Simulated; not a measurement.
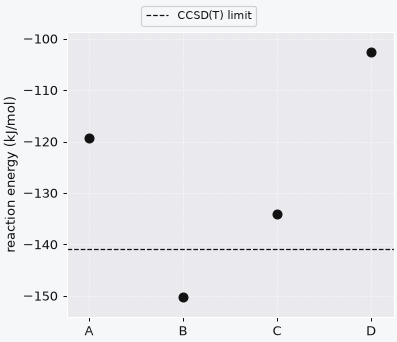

Electronic reaction energy of AlH ([AlH]) [singlet] + Cl ([Cl]) [doublet] → Al ([Al]) [doublet] + HCl (Cl) (SMILES in brackets) at several levels (functionals in def2-TZVPP unless a basis is named), isolated molecules at PBE0-D4 triple-zeta geometries, minima by their frequencies, no zero-point or thermal terms. The line is frozen-core CCSD(T) at the basis limit (scheme: direct). The distance of CCSD(T)/def2-SVP to the limit includes basis error. The limit lies 5.8 kJ/mol from CCSD(T)/def2-TZVPP, so the line itself is uncertain by a part of that.

### The letters stand for CAM-B3LYP, CCSD(T)/def2-SVP, HF/cc-limit and r2SCANh. Which is which?

A: CCSD(T)/def2-SVP (−119.3 kJ/mol); B: r2SCANh (−150.3 kJ/mol); C: CAM-B3LYP (−134.2 kJ/mol); D: HF/cc-limit (−102.5 kJ/mol).
